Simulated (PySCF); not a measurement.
## C$_{2}$H$_{9}$GaO: geometry relaxation

The run: geometry relaxation of C$_{2}$H$_{9}$GaO, SMILES C[O+](C)[GaH3-]. Method and program: PBE0-D3(BJ)/def2-SVP geometry optimisation, gas phase (PySCF 2.14.0).

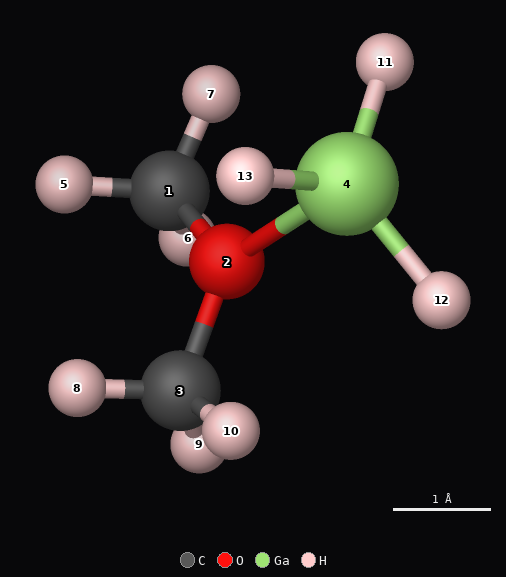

**Figure 1.** The structure as given in the input (ball-and-stick view, seen at a tilt; atoms are numbered from 1 in the order of the input). Sticks mark near contacts.

**Input file**
```
{"job": {"xc": "PBE0", "basis": "def2-SVP", "d3": "d3bj", "grid": 1, "shake": 0.01, "kind": "geom"}, "charge": 0, "multiplicity": 1}
C     -0.299160     1.474220     0.031110
O     -0.115440     0.100570    -0.087980
C     -1.301690    -0.668930     0.087880
Ga     1.760700    -0.883260    -0.156100
H     -0.712040     1.750250     1.006340
H     -1.020940     1.849630    -0.745460
H      0.662480     1.969070    -0.117040
H     -1.695750    -0.488370     1.082960
H     -2.024710    -0.422430    -0.653640
H     -0.982540    -1.714350     0.015640
H      2.566930     0.326200    -0.601430
H      1.345580    -1.968300    -1.187450
H      1.822410    -1.341190     1.314840
```

The first line tells a small driver script what to run in PySCF; the rest is the geometry in Å.

Hardware: 1 CPU thread, shared host.

Launch command:
```bash
OMP_NUM_THREADS=1 python <driver script> task.json out
```

**What the program printed**
```
step   0  E = -2080.86976464  max force = 0.033187
step   1  E = -2080.87311181  max force = 0.007164
step   2  E = -2080.87375828  max force = 0.001717
step   3  E = -2080.87380975  max force = 0.000789
step   4  E = -2080.87384550  max force = 0.001116
step   5  E = -2080.87391053  max force = 0.002478
step   6  E = -2080.87400054  max force = 0.002816
step   7  E = -2080.87416880  max force = 0.004782
step   8  E = -2080.87432235  max force = 0.003645
step   9  E = -2080.87442067  max force = 0.001517
step  10  E = -2080.87447740  max force = 0.000937
step  11  E = -2080.87450205  max force = 0.000685
step  12  E = -2080.87451729  max force = 0.000487
step  13  E = -2080.87452579  max force = 0.000357
optimisation converged
```

**Trajectory as extended XYZ (Å, eV, eV/Å), 14 frames, from step=0 to step=13**
```
13
Properties=species:S:1:pos:R:3:forces:R:3 step=0 energy=-56623.35042
C    -0.2992    1.4742    0.0311   -0.6481   0.7456  -0.7254
O    -0.1154    0.1006   -0.0880   -0.3890  -0.4976  -0.0969
C    -1.3017   -0.6689    0.0879    1.7066  -0.2564   0.6657
Ga    1.7607   -0.8833   -0.1561   -0.3141  -0.3308   0.0039
H    -0.7120    1.7503    1.0063   -0.0102  -0.0100   0.3950
H    -1.0209    1.8496   -0.7455    0.4405  -0.2360   0.3326
H     0.6625    1.9691   -0.1170    0.1933   0.0295  -0.0072
H    -1.6958   -0.4884    1.0830   -0.3331   0.0801   0.5227
H    -2.0247   -0.4224   -0.6536   -0.8908   0.2709  -0.9909
H    -0.9825   -1.7144    0.0156   -0.2007  -0.0976  -0.1189
H     2.5669    0.3262   -0.6014    0.4944   0.7267  -0.2696
H     1.3456   -1.9683   -1.1874   -0.0990  -0.2726  -0.3153
H     1.8224   -1.3412    1.3148    0.0501  -0.1518   0.6041
13
Properties=species:S:1:pos:R:3:forces:R:3 step=1 energy=-56623.44150
C     0.3137    2.2359   -0.4868    0.0557  -0.1367   0.0778
O     0.4591    0.8343   -0.5962    0.2087   0.1205  -0.0189
C    -0.7257    0.1012   -0.4109   -0.3684   0.1759  -0.2063
Ga    2.3892   -0.1403   -0.5536    0.0509   0.1123   0.0315
H    -0.1015    2.5083    0.4994    0.0100   0.0010  -0.0212
H    -0.3461    2.6148   -1.2823   -0.0659   0.0185  -0.0407
H     1.3116    2.6756   -0.5995    0.0088   0.0089  -0.0084
H    -1.1424    0.2789    0.5965    0.0066  -0.0289  -0.0229
H    -1.4821    0.3895   -1.1768    0.2244  -0.0903   0.2465
H    -0.4864   -0.9599   -0.5285    0.0460  -0.0965  -0.0074
H     3.2336    1.1510   -1.0263   -0.2323  -0.3421   0.1262
H     2.0111   -1.2698   -1.6167    0.0740   0.1543   0.1483
H     2.4329   -0.5575    0.9965   -0.0186   0.1032  -0.3044
13
Properties=species:S:1:pos:R:3:forces:R:3 step=2 energy=-56623.45909
C     0.3189    2.2358   -0.4862   -0.0089  -0.0472   0.0036
O     0.4634    0.8367   -0.5988    0.0883   0.0422  -0.0209
C    -0.7228    0.1012   -0.4139   -0.0832  -0.0191  -0.0476
Ga    2.3809   -0.1375   -0.5522   -0.0322   0.0537   0.0128
H    -0.0896    2.5070    0.5024    0.0061   0.0097   0.0036
H    -0.3505    2.6148   -1.2771   -0.0070   0.0059   0.0140
H     1.3154    2.6778   -0.6061   -0.0042   0.0022  -0.0102
H    -1.1380    0.2688    0.5950    0.0203  -0.0069   0.0051
H    -1.4766    0.3873   -1.1696    0.0459  -0.0009   0.0350
H    -0.4763   -0.9608   -0.5378    0.0031   0.0042   0.0048
H     3.2108    1.1309   -1.0184   -0.0376  -0.0603   0.0185
H     2.0173   -1.2614   -1.6025    0.0151   0.0014   0.0091
H     2.4144   -0.5383    0.9799   -0.0056   0.0149  -0.0278
13
Properties=species:S:1:pos:R:3:forces:R:3 step=3 energy=-56623.46050
C     0.3191    2.2349   -0.4860    0.0024  -0.0082   0.0118
O     0.4662    0.8373   -0.6028    0.0367   0.0263  -0.0380
C    -0.7203    0.1007   -0.4176   -0.0112  -0.0300   0.0072
Ga    2.3761   -0.1363   -0.5499   -0.0406   0.0073   0.0123
H    -0.0813    2.5045    0.5064    0.0086   0.0013   0.0055
H    -0.3583    2.6155   -1.2692   -0.0066  -0.0036   0.0061
H     1.3132    2.6799   -0.6140   -0.0012   0.0029  -0.0089
H    -1.1292    0.2639    0.5945    0.0055  -0.0068   0.0033
H    -1.4740    0.3917   -1.1682   -0.0066   0.0089  -0.0056
H    -0.4738   -0.9607   -0.5462   -0.0004   0.0046  -0.0018
H     3.2051    1.1235   -1.0178    0.0139   0.0150  -0.0080
H     2.0224   -1.2654   -1.5958    0.0012  -0.0146  -0.0032
H     2.4019   -0.5273    0.9813   -0.0017  -0.0032   0.0194
13
Properties=species:S:1:pos:R:3:forces:R:3 step=4 energy=-56623.46147
C     0.3207    2.2358   -0.4860   -0.0139   0.0163   0.0225
O     0.4675    0.8393   -0.6092    0.0002  -0.0129  -0.0574
C    -0.7177    0.0985   -0.4228    0.0335  -0.0069   0.0341
Ga    2.3695   -0.1341   -0.5461   -0.0234  -0.0173   0.0202
H    -0.0659    2.5025    0.5128    0.0096  -0.0009   0.0038
H    -0.3685    2.6180   -1.2580   -0.0044  -0.0055   0.0035
H     1.3121    2.6830   -0.6269    0.0000  -0.0030  -0.0078
H    -1.1194    0.2525    0.5934   -0.0018  -0.0022   0.0010
H    -1.4748    0.3951   -1.1665   -0.0268   0.0122  -0.0194
H    -0.4694   -0.9612   -0.5606   -0.0005   0.0043  -0.0085
H     3.2026    1.1188   -1.0183    0.0304   0.0376  -0.0166
H     2.0244   -1.2726   -1.5848   -0.0056  -0.0130  -0.0040
H     2.3860   -0.5134    0.9878    0.0026  -0.0085   0.0287
13
Properties=species:S:1:pos:R:3:forces:R:3 step=5 energy=-56623.46324
C     0.3199    2.2351   -0.4861    0.0237   0.0687   0.0330
O     0.4728    0.8420   -0.6291   -0.1274  -0.0366  -0.0818
C    -0.7118    0.0984   -0.4366    0.0981  -0.0170   0.0517
Ga    2.3596   -0.1315   -0.5356    0.0376  -0.0445   0.0409
H    -0.0320    2.4902    0.5286    0.0095  -0.0073  -0.0006
H    -0.3998    2.6194   -1.2285    0.0007  -0.0105  -0.0002
H     1.3022    2.6913   -0.6583    0.0009   0.0024  -0.0044
H    -1.0938    0.2327    0.5897   -0.0117   0.0036  -0.0018
H    -1.4787    0.4118   -1.1621   -0.0414   0.0105  -0.0244
H    -0.4650   -0.9581   -0.5982   -0.0111  -0.0040  -0.0152
H     3.2074    1.1060   -1.0212    0.0307   0.0438  -0.0183
H     2.0314   -1.2937   -1.5542   -0.0177  -0.0013  -0.0020
H     2.3551   -0.4817    1.0063    0.0081  -0.0078   0.0232
13
Properties=species:S:1:pos:R:3:forces:R:3 step=6 energy=-56623.46569
C     0.3223    2.2378   -0.4870    0.0033   0.0578   0.0518
O     0.4725    0.8471   -0.6560   -0.1448  -0.0765  -0.1151
C    -0.7059    0.0931   -0.4549    0.1007   0.0492   0.0545
Ga    2.3472   -0.1265   -0.5202    0.0931  -0.0473   0.0587
H     0.0180    2.4789    0.5464    0.0045  -0.0071  -0.0027
H    -0.4327    2.6277   -1.1899    0.0009  -0.0075  -0.0046
H     1.2938    2.7007   -0.6990    0.0014  -0.0086  -0.0023
H    -1.0632    0.1993    0.5835   -0.0194   0.0034  -0.0013
H    -1.4892    0.4247   -1.1546   -0.0388   0.0024  -0.0137
H    -0.4595   -0.9578   -0.6500   -0.0038  -0.0006  -0.0181
H     3.2127    1.0934   -1.0243    0.0144   0.0243  -0.0117
H     2.0309   -1.3168   -1.5109   -0.0222   0.0113  -0.0013
H     2.3203   -0.4395    1.0315    0.0106  -0.0010   0.0059
13
Properties=species:S:1:pos:R:3:forces:R:3 step=7 energy=-56623.47027
C     0.3219    2.2356   -0.4886    0.0734   0.0558   0.0493
O     0.4758    0.8527   -0.7159   -0.2459  -0.0591  -0.1066
C    -0.6959    0.0926   -0.4903    0.0870   0.0291   0.0180
Ga    2.3351   -0.1205   -0.4904    0.1552  -0.0374   0.0725
H     0.1051    2.4402    0.5743   -0.0049  -0.0065  -0.0053
H    -0.4961    2.6314   -1.1127    0.0040   0.0011  -0.0080
H     1.2653    2.7201   -0.7685    0.0005  -0.0002   0.0041
H    -1.0016    0.1508    0.5681   -0.0143   0.0039   0.0005
H    -1.5105    0.4604   -1.1352   -0.0115  -0.0082   0.0063
H    -0.4632   -0.9478   -0.7477   -0.0091  -0.0087  -0.0093
H     3.2331    1.0643   -1.0308   -0.0207  -0.0117   0.0031
H     2.0309   -1.3601   -1.4242   -0.0205   0.0292  -0.0017
H     2.2674   -0.3575    1.0766    0.0067   0.0127  -0.0229
13
Properties=species:S:1:pos:R:3:forces:R:3 step=8 energy=-56623.47444
C     0.3247    2.2323   -0.4902    0.0911   0.0019   0.0257
O     0.4714    0.8559   -0.7697   -0.1874  -0.0151  -0.0571
C    -0.6914    0.0909   -0.5197    0.0080   0.0226  -0.0195
Ga    2.3305   -0.1146   -0.4646    0.1329  -0.0016   0.0479
H     0.1777    2.4029    0.5903   -0.0138  -0.0023  -0.0024
H    -0.5346    2.6373   -1.0485    0.0020   0.0115  -0.0074
H     1.2450    2.7317   -0.8171    0.0016   0.0015   0.0091
H    -0.9528    0.1108    0.5520   -0.0025  -0.0018   0.0022
H    -1.5334    0.4840   -1.1144    0.0249  -0.0169   0.0219
H    -0.4751   -0.9396   -0.8269   -0.0032  -0.0086   0.0058
H     3.2489    1.0421   -1.0380   -0.0469  -0.0421   0.0183
H     2.0229   -1.3883   -1.3499   -0.0031   0.0291  -0.0021
H     2.2334   -0.2834    1.1114   -0.0035   0.0217  -0.0422
13
Properties=species:S:1:pos:R:3:forces:R:3 step=9 energy=-56623.47712
C     0.3311    2.2311   -0.4903    0.0079  -0.0780   0.0191
O     0.4578    0.8536   -0.7805    0.0211   0.0036  -0.0436
C    -0.6997    0.0869   -0.5234   -0.0679   0.0594  -0.0058
Ga    2.3377   -0.1117   -0.4601    0.0292   0.0288   0.0046
H     0.1852    2.3940    0.5914   -0.0134   0.0085   0.0024
H    -0.5211    2.6539   -1.0466   -0.0021   0.0113  -0.0024
H     1.2595    2.7187   -0.8121    0.0019  -0.0040   0.0064
H    -0.9557    0.1040    0.5501    0.0080  -0.0069   0.0022
H    -1.5495    0.4774   -1.1098    0.0378  -0.0095   0.0198
H    -0.4854   -0.9429   -0.8346    0.0095  -0.0012   0.0096
H     3.2448    1.0465   -1.0458   -0.0369  -0.0380   0.0165
H     2.0211   -1.3858   -1.3397    0.0122   0.0085   0.0007
H     2.2414   -0.2635    1.1160   -0.0075   0.0175  -0.0295
13
Properties=species:S:1:pos:R:3:forces:R:3 step=10 energy=-56623.47866
C     0.3341    2.2208   -0.4895    0.0421  -0.0309  -0.0076
O     0.4561    0.8506   -0.8141   -0.0019   0.0405   0.0126
C    -0.7007    0.0907   -0.5373   -0.0482  -0.0293  -0.0087
Ga    2.3389   -0.1076   -0.4509   -0.0173   0.0198  -0.0258
H     0.2105    2.3592    0.5984   -0.0095   0.0025   0.0025
H    -0.5301    2.6553   -1.0178    0.0039   0.0061  -0.0023
H     1.2550    2.7169   -0.8195    0.0021   0.0051   0.0091
H    -0.9302    0.0961    0.5424    0.0108  -0.0034   0.0003
H    -1.5607    0.4951   -1.0972    0.0199  -0.0025   0.0047
H    -0.5026   -0.9372   -0.8654    0.0020  -0.0021   0.0098
H     3.2468    1.0353   -1.0564   -0.0089  -0.0097   0.0051
H     2.0296   -1.4004   -1.3036    0.0144  -0.0054   0.0028
H     2.2205   -0.2127    1.1255   -0.0094   0.0092  -0.0025
13
Properties=species:S:1:pos:R:3:forces:R:3 step=11 energy=-56623.47934
C     0.3373    2.2183   -0.4877    0.0121  -0.0041   0.0034
O     0.4531    0.8480   -0.8104    0.0163   0.0120  -0.0029
C    -0.7052    0.0901   -0.5333   -0.0122  -0.0239   0.0100
Ga    2.3396   -0.1062   -0.4575   -0.0352   0.0080  -0.0221
H     0.1959    2.3580    0.5980   -0.0034  -0.0006   0.0006
H    -0.5142    2.6616   -1.0297    0.0040   0.0007  -0.0026
H     1.2677    2.7071   -0.8014    0.0013   0.0023   0.0056
H    -0.9372    0.1022    0.5458    0.0045  -0.0003  -0.0006
H    -1.5623    0.4912   -1.0986   -0.0019   0.0035  -0.0044
H    -0.5058   -0.9402   -0.8529    0.0003   0.0011   0.0014
H     3.2379    1.0414   -1.0635    0.0100   0.0092  -0.0047
H     2.0390   -1.3994   -1.3119    0.0072  -0.0087   0.0039
H     2.2213   -0.2100    1.1179   -0.0031   0.0010   0.0124
13
Properties=species:S:1:pos:R:3:forces:R:3 step=12 energy=-56623.47975
C     0.3402    2.2151   -0.4853    0.0001   0.0202   0.0088
O     0.4514    0.8469   -0.8164    0.0046  -0.0053  -0.0054
C    -0.7070    0.0896   -0.5352    0.0130  -0.0202   0.0105
Ga    2.3368   -0.1032   -0.4606   -0.0251   0.0024  -0.0114
H     0.1933    2.3484    0.6006    0.0000  -0.0033  -0.0012
H    -0.5062    2.6664   -1.0287    0.0031  -0.0021  -0.0030
H     1.2744    2.7022   -0.7903    0.0014  -0.0004   0.0025
H    -0.9327    0.1002    0.5452   -0.0003   0.0017  -0.0013
H    -1.5657    0.4930   -1.0959   -0.0091   0.0041  -0.0055
H    -0.5098   -0.9405   -0.8568   -0.0019   0.0013  -0.0030
H     3.2333    1.0421   -1.0733    0.0121   0.0101  -0.0056
H     2.0454   -1.4053   -1.3045    0.0007  -0.0061   0.0034
H     2.2137   -0.1927    1.1157    0.0013  -0.0024   0.0112
13
Properties=species:S:1:pos:R:3:forces:R:3 step=13 energy=-56623.47998
C     0.3417    2.2138   -0.4829   -0.0051   0.0184   0.0077
O     0.4504    0.8472   -0.8220   -0.0010  -0.0093  -0.0044
C    -0.7070    0.0885   -0.5384    0.0137  -0.0068   0.0031
Ga    2.3335   -0.1003   -0.4618   -0.0060   0.0014  -0.0011
H     0.1938    2.3406    0.6036    0.0002  -0.0029  -0.0012
H    -0.5028    2.6702   -1.0249    0.0016  -0.0019  -0.0018
H     1.2775    2.7007   -0.7835    0.0009  -0.0011   0.0009
H    -0.9268    0.0944    0.5432   -0.0018   0.0009  -0.0006
H    -1.5684    0.4948   -1.0931   -0.0055   0.0015  -0.0016
H    -0.5113   -0.9401   -0.8657   -0.0015   0.0007  -0.0032
H     3.2322    1.0405   -1.0815    0.0045   0.0023  -0.0022
H     2.0461   -1.4108   -1.2942   -0.0026  -0.0015   0.0016
H     2.2084   -0.1774    1.1158    0.0027  -0.0018   0.0028
```

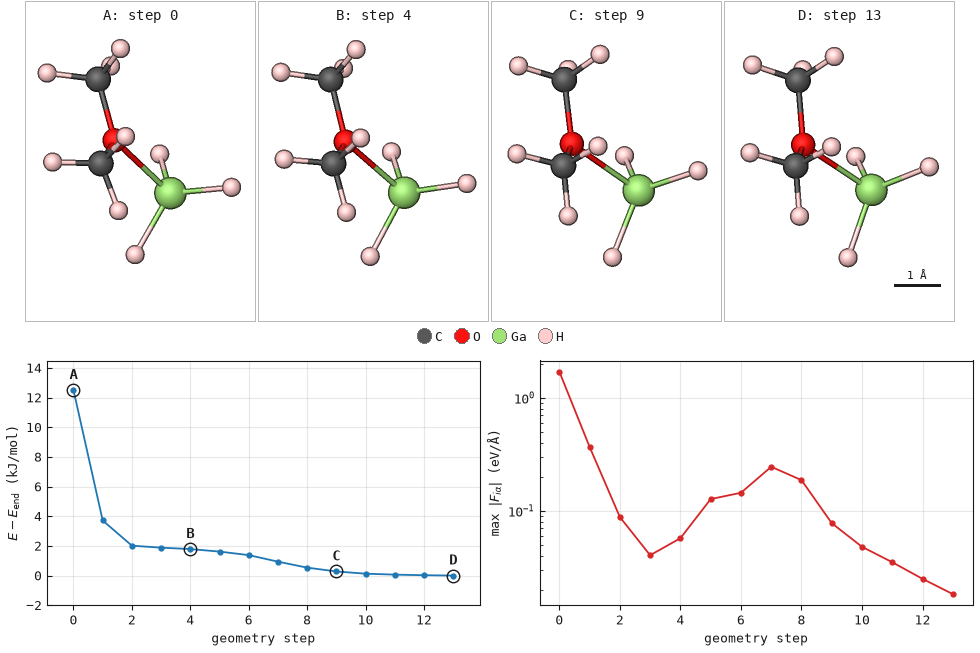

**Figure 2.** Frames of the relaxation (ball-and-stick view, seen at a tilt) above the curves, on which the letters mark them (steps are counted from 0).

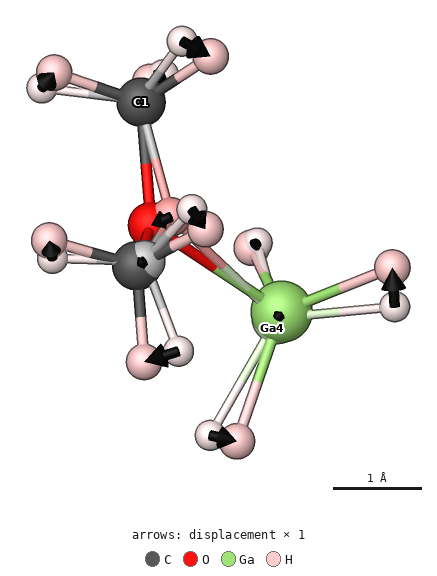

**Figure 3.** Start (faint) and end (solid) with the displacements as black arrows, at true length (ball-and-stick view, seen at a tilt). The two geometries are laid on each other by the best rigid fit. The energy falls by 12.5 kJ/mol in 13 geometry steps. Largest force component: 1.7 eV/Å at the start, 0.018 eV/Å at the end. The largest move after the best rigid fit is that of H13, 0.46 Å. By element the largest moves are H 0.46 Å, O 0.26 Å, C 0.11 Å, Ga 0.10 Å. Among the contacts that change: Ga4–H11 1.520 → 1.579 Å, Ga4–H13 1.542 → 1.584 Å, C3–H9 1.065 → 1.102 Å, Ga4–H12 1.553 → 1.579 Å. Among the angles that change: C1–O2–Ga4 125.3° → 117.1°, H5–C1–H6 106.8° → 109.5°, C3–O2–Ga4 119.4° → 116.7°. (Atoms are counted from 1 in the order of the input.)

**Results in brief**

| quantity | value |
| --- | --- |
| outcome | converged |
| total energy | −2080.874526 hartree |
| dipole moment | 4.36 D |
| point group | C1 |
| wall time | 64 s |
| peak memory | 0.52 GiB |

Hardware: one thread of Arm Neoverse V2. The machine was shared with other jobs.
